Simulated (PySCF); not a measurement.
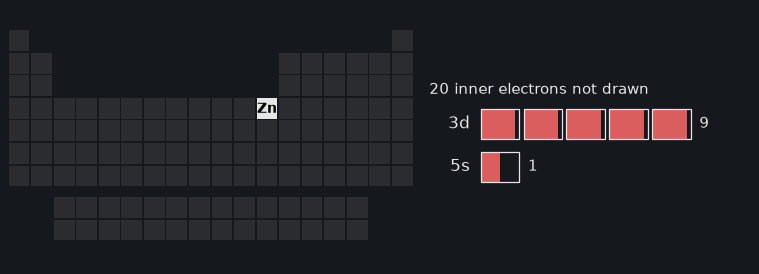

Fig. 1: Left, the place of zinc in the periodic table; right, the outer shells of the nominal configuration: a box for each of the 2l + 1 orbitals, shaded by the share of the shell that is filled, with the electron count at the right.

**Atomic calculation for Zn**

System: Zn, configuration 1s2 2s2 2p6 3s2 3p6 3d9 4s2 5s1, multiplicity 3.
Method: unrestricted CCSD(T), ANO-RCC-VTZP, spin-free X2C-1e, Gaussian nucleus (PySCF).

### Input file
```python
from pyscf import gto, scf, dft, mp, cc
import basis_set_exchange as bse
mol = gto.M(atom="Zn 0 0 0", charge=0, spin=2, symmetry="D2h",
            basis=gto.basis.parse(bse.get_basis("ANO-RCC-VTZP", elements=["Zn"], fmt="nwchem")),
            nucmod="G")
mf = scf.UHF(mol).sfx2c1e()
mf.irrep_nelec = {'Ag': (7, 5), 'B1g': (1, 1), 'B2g': (1, 1), 'B3g': (1, 1), 'B1u': (2, 2), 'B2u': (2, 2), 'B3u': (2, 2)}
mf.kernel()
mycc = cc.CCSD(mf, frozen=5).run()
mycc.ccsd_t()
```

The script is an equivalent of what the driver set up; the driver started from orbitals of its own, so the log can be shorter than this script's would be, and it computed the properties (radii, ⟨L²⟩, response) afterwards. It held the occupations shell by shell, which the script's counts by irreducible representation don't always enforce.

### Output (extracts)
```
CC2 = 0
CCSD nocc = (np.int64(11), np.int64(9)), nmo = (54, 54)
frozen orbitals [[0, 1, 2, 3, 4], [0, 1, 2, 3, 4]]
max_cycle = 100
direct = 0
conv_tol = 1e-08
conv_tol_normt = 1e-06
diis_space = 8
diis_start_cycle = 0
Init t2, MP2 energy = -0.730696295322748
Init E_corr(UCCSD) = -0.730696295334272
cycle = 1  E_corr(UCCSD) = -0.66178776127227  dE = 0.0689085341  norm(t1,t2) = 0.0936665
cycle = 2  E_corr(UCCSD) = -0.690326079081632  dE = -0.0285383178  norm(t1,t2) = 0.0329034
cycle = 3  E_corr(UCCSD) = -0.685461836764698  dE = 0.00486424232  norm(t1,t2) = 0.0160709
cycle = 4  E_corr(UCCSD) = -0.686204351583361  dE = -0.000742514819  norm(t1,t2) = 0.00554129
cycle = 5  E_corr(UCCSD) = -0.686210233950409  dE = -5.88236705e-06  norm(t1,t2) = 0.00986228
cycle = 6  E_corr(UCCSD) = -0.68672114125298  dE = -0.000510907303  norm(t1,t2) = 0.0139278
cycle = 7  E_corr(UCCSD) = -0.686483262354022  dE = 0.000237878899  norm(t1,t2) = 0.00121271
cycle = 8  E_corr(UCCSD) = -0.686458444171024  dE = 2.4818183e-05  norm(t1,t2) = 0.00612997
cycle = 9  E_corr(UCCSD) = -0.686486579279283  dE = -2.81351083e-05  norm(t1,t2) = 0.000724422
cycle = 10  E_corr(UCCSD) = -0.686497943623268  dE = -1.1364344e-05  norm(t1,t2) = 7.28647e-05
cycle = 11  E_corr(UCCSD) = -0.686498182168535  dE = -2.38545267e-07  norm(t1,t2) = 9.97e-05
cycle = 12  E_corr(UCCSD) = -0.68649238553535  dE = 5.79663319e-06  norm(t1,t2) = 0.000574653
cycle = 13  E_corr(UCCSD) = -0.686493189696954  dE = -8.04161605e-07  norm(t1,t2) = 2.09229e-05
cycle = 14  E_corr(UCCSD) = -0.68649341264874  dE = -2.22951785e-07  norm(t1,t2) = 1.127e-05
cycle = 15  E_corr(UCCSD) = -0.68649349728721  dE = -8.46384699e-08  norm(t1,t2) = 7.4584e-05
cycle = 16  E_corr(UCCSD) = -0.686493128251835  dE = 3.69035374e-07  norm(t1,t2) = 1.31867e-05
cycle = 17  E_corr(UCCSD) = -0.686493289943853  dE = -1.61692018e-07  norm(t1,t2) = 4.39568e-06
cycle = 18  E_corr(UCCSD) = -0.686493433136465  dE = -1.43192612e-07  norm(t1,t2) = 2.48475e-05
cycle = 19  E_corr(UCCSD) = -0.686493236953591  dE = 1.96182874e-07  norm(t1,t2) = 3.24859e-06
cycle = 20  E_corr(UCCSD) = -0.686493222624422  dE = 1.4329169e-08  norm(t1,t2) = 2.91776e-06
cycle = 21  E_corr(UCCSD) = -0.686493222177978  dE = 4.46444215e-10  norm(t1,t2) = 4.22327e-06
cycle = 22  E_corr(UCCSD) = -0.686493253745228  dE = -3.15672504e-08  norm(t1,t2) = 3.9707e-06
cycle = 23  E_corr(UCCSD) = -0.686493261941039  dE = -8.19581081e-09  norm(t1,t2) = 4.41919e-06
cycle = 24  E_corr(UCCSD) = -0.686493251389751  dE = 1.05512883e-08  norm(t1,t2) = 4.34606e-06
cycle = 25  E_corr(UCCSD) = -0.686493280011957  dE = -2.86222058e-08  norm(t1,t2) = 6.0319e-06
cycle = 26  E_corr(UCCSD) = -0.686493220473867  dE = 5.95380896e-08  norm(t1,t2) = 1.30028e-06
cycle = 27  E_corr(UCCSD) = -0.686493218369254  dE = 2.10461282e-09  norm(t1,t2) = 2.31939e-06
cycle = 28  E_corr(UCCSD) = -0.686493256010512  dE = -3.76412583e-08  norm(t1,t2) = 1.0305e-06
cycle = 29  E_corr(UCCSD) = -0.686493266205121  dE = -1.01946085e-08  norm(t1,t2) = 6.28749e-07
cycle = 30  E_corr(UCCSD) = -0.68649328478587  dE = -1.85807495e-08  norm(t1,t2) = 7.36728e-07
cycle = 31  E_corr(UCCSD) = -0.686493287690385  dE = -2.90451407e-09  norm(t1,t2) = 1.40148e-06
cycle = 32  E_corr(UCCSD) = -0.686493287461357  dE = 2.29027908e-10  norm(t1,t2) = 1.27021e-06
cycle = 33  E_corr(UCCSD) = -0.686493283763734  dE = 3.69762276e-09  norm(t1,t2) = 1.32026e-06
cycle = 34  E_corr(UCCSD) = -0.686493286250965  dE = -2.48723098e-09  norm(t1,t2) = 5.53934e-06
cycle = 35  E_corr(UCCSD) = -0.686493273599716  dE = 1.26512488e-08  norm(t1,t2) = 1.61438e-06
cycle = 36  E_corr(UCCSD) = -0.686493257715947  dE = 1.58837686e-08  norm(t1,t2) = 6.80796e-07
cycle = 37  E_corr(UCCSD) = -0.686493254207758  dE = 3.50818896e-09  norm(t1,t2) = 1.48636e-06
cycle = 38  E_corr(UCCSD) = -0.686493256402364  dE = -2.19460516e-09  norm(t1,t2) = 2.61286e-07
UCCSD converged
E(UCCSD) = -1794.432606966431  E_corr = -0.6864932564023636
UCCSD(T) correction = -0.0156669405176255
```

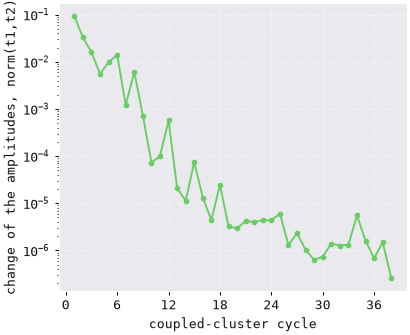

Fig. 2: Convergence: change of the amplitudes, norm(t1,t2) against the coupled-cluster cycle. The residual saws up and down around 1.5 × 10⁻⁶ from about step 19 to 38 before it settles. It goes from 0.094 to 2.6×10⁻⁷ in 38 steps.

### Key numbers

- outcome: converged
- total energy: −1794.4483 hartree
- CCSD correlation: −0.686493 hartree
- (T) correction: −0.015667 hartree
- CCSD energy: −1794.4326 hartree
- T1 diagnostic: 0.010
- hardware: 1 CPU thread, shared host
- CPU time: 48 s (integrals apart)

### Remarks

This is not the ground configuration of the species.
